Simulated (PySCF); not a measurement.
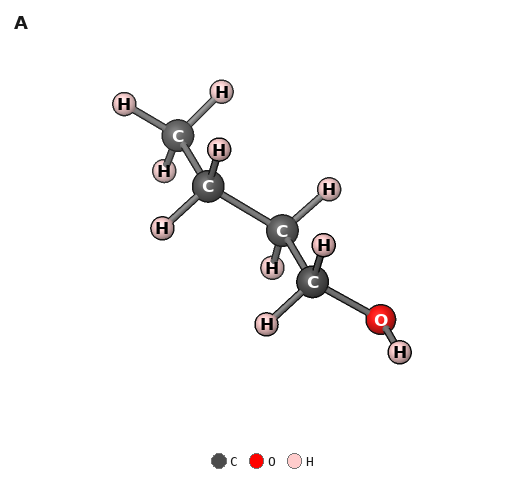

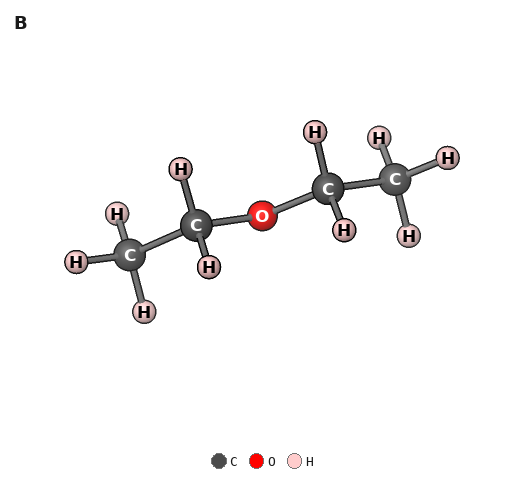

2 stationary structures of one formula. Geometries: PBE0-D3(BJ)/def2-SVP. Electronic energies: PBE0/def2-TZVP (PySCF 2.14.0), without zero-point energy. No frequency run is at hand to confirm each as a minimum. Each is one conformer, not always the lowest.

Question: How are they related?

Answer: They are constitutional isomers of C4H10O: A `CCCCO`, B `CCOCC`.

Question: Which is lowest in energy, and by how much?

Answer: A is lowest; B lies 4.5 kcal/mol above it.

Give E(B) − E(A) in kcal/mol at these levels too: WP04/pcSseg-1; BHandHLYP/pcSseg-1; PBE0/STO-3G; PBE0/def2-SVP; LC-wPBE/pcSseg-1; PBE0-D3(BJ)/def2-SVP; B97-2/pcSseg-1; PBE0/def2-TZVP.

| level | E(B) − E(A) (kcal/mol) |
| --- | --- |
| WP04/pcSseg-1 | +2.8 |
| BHandHLYP/pcSseg-1 | +2.6 |
| PBE0/STO-3G | −6.3 |
| PBE0/def2-SVP | +3.5 |
| LC-wPBE/pcSseg-1 | +3.7 |
| PBE0-D3(BJ)/def2-SVP | +3.9 |
| B97-2/pcSseg-1 | +3.3 |
| PBE0/def2-TZVP | +4.5 |

Cost: 15 timed runs behind this (inputs of 15 atoms) took 2.1 to 43 s of wall time each (median 13 s), on one thread of Arm Neoverse V2 or Intel Xeon Platinum 8259CL. The hosts were shared with other jobs.
